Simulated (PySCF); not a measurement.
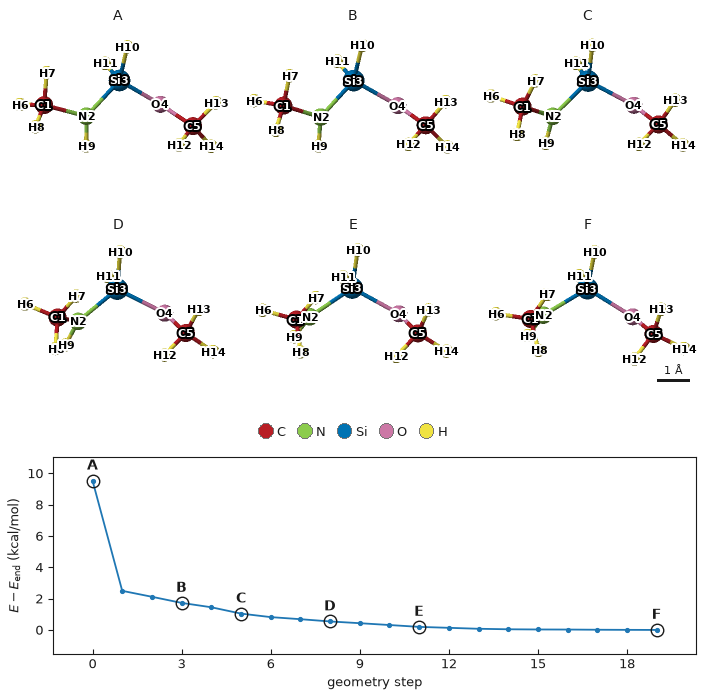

Frames of a relaxation of C$_{2}$H$_{9}$NOSi, marked on the history of the run. Style: ball-and-stick. Shown at a tilt.

The start comes from GFN2-xTB. Its atoms were then displaced at random by about 0.01 Å.

The calculation used PBE0-D3(BJ)/def2-SVP geometry optimisation, gas phase (PySCF). 

### Describe the path.

The largest move after the best rigid fit is that of H9, 1.43 Å. Largest moves by element: H 1.43 Å, N 0.84 Å, C 0.57 Å, Si 0.46 Å, O 0.13 Å. Among the contacts that change: Si3–O4 1.570 → 1.670 Å, C1–H6 1.061 → 1.104 Å, Si3–H10 1.464 → 1.497 Å, C5–H12 1.080 → 1.106 Å. Among the angles between lasting bonds that change: N2–Si3–H11 117.7° → 109.0°, O4–Si3–H10 115.5° → 108.3°, N2–Si3–O4 109.7° → 116.6°. Among other motions, groups turn about O4–C5 by about 20°. The energy falls by 9.54 kcal/mol in 19 geometry steps. From step 0 to 3: H7 moves most (0.32 Å), energy −7.81 kcal/mol. From step 3 to 5: H7 moves most (0.40 Å), energy −0.68 kcal/mol. From step 5 to 8: H9 moves most (0.45 Å), energy −0.50 kcal/mol. From step 8 to 11: H atoms move most (0.33 Å), energy −0.35 kcal/mol. From step 11 to 19: H7 moves most (0.15 Å), energy −0.20 kcal/mol.

Timing: the PBE0-D3(BJ)/def2-SVP geometry optimisation behind this (14 atoms in its input) needed 1.7 min on one thread of Arm Neoverse V1, with a peak memory of 0.51 GiB. The host was shared with other jobs.
